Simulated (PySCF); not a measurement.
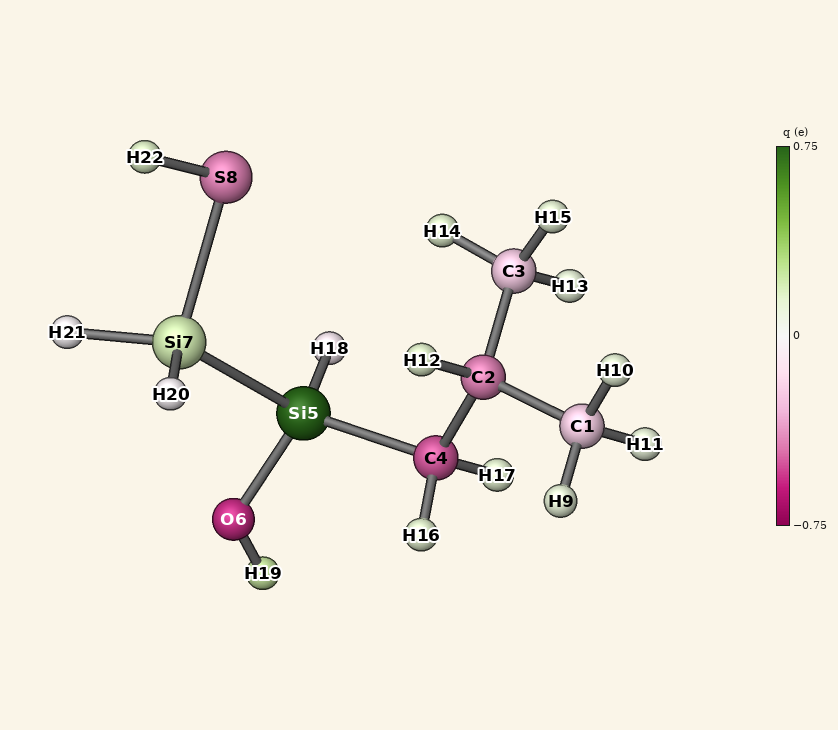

Atoms are coloured by their Mulliken charges. The computed structure is the end point of a GFN2-xTB optimisation. No frequency run is at hand to confirm it as a minimum. Method: PBE0/pcSseg-1, gas phase (PySCF 2.14.0).

Which atom carries the highest charge (most positive or least negative)?

Si5 (0.74 e).

And the lowest?

O6 (−0.56 e).

List the Mulliken charges.

```json
{"atom": "C1", "value (e)": "−0.20"}
{"atom": "C2", "value (e)": "−0.42"}
{"atom": "C3", "value (e)": "−0.21"}
{"atom": "C4", "value (e)": "−0.50"}
{"atom": "Si5", "value (e)": "0.74"}
{"atom": "O6", "value (e)": "−0.56"}
{"atom": "Si7", "value (e)": "0.21"}
{"atom": "S8", "value (e)": "−0.42"}
{"atom": "H9", "value (e)": "0.11"}
{"atom": "H10", "value (e)": "0.11"}
{"atom": "H11", "value (e)": "0.10"}
{"atom": "H12", "value (e)": "0.15"}
{"atom": "H13", "value (e)": "0.10"}
{"atom": "H14", "value (e)": "0.14"}
{"atom": "H15", "value (e)": "0.12"}
{"atom": "H16", "value (e)": "0.14"}
{"atom": "H17", "value (e)": "0.13"}
{"atom": "H18", "value (e)": "−0.08"}
{"atom": "H19", "value (e)": "0.24"}
{"atom": "H20", "value (e)": "−0.03"}
{"atom": "H21", "value (e)": "−0.03"}
{"atom": "H22", "value (e)": "0.16"}
```

Mulliken values depend strongly on the basis set and can even reverse the polarity of a bond. The geometry is semi-empirical. Around Si such bond lengths and angles can be off by a tenth of an ångström or more and by several degrees, and values that hang on the shape move with them.

Time and hardware: the PBE0/pcSseg-1 NMR shielding run behind this (22 atoms in its input) took 98 s of wall time on one thread of Arm Neoverse N1, with a peak memory of 1.1 GiB. The host was shared, so the time is rough.
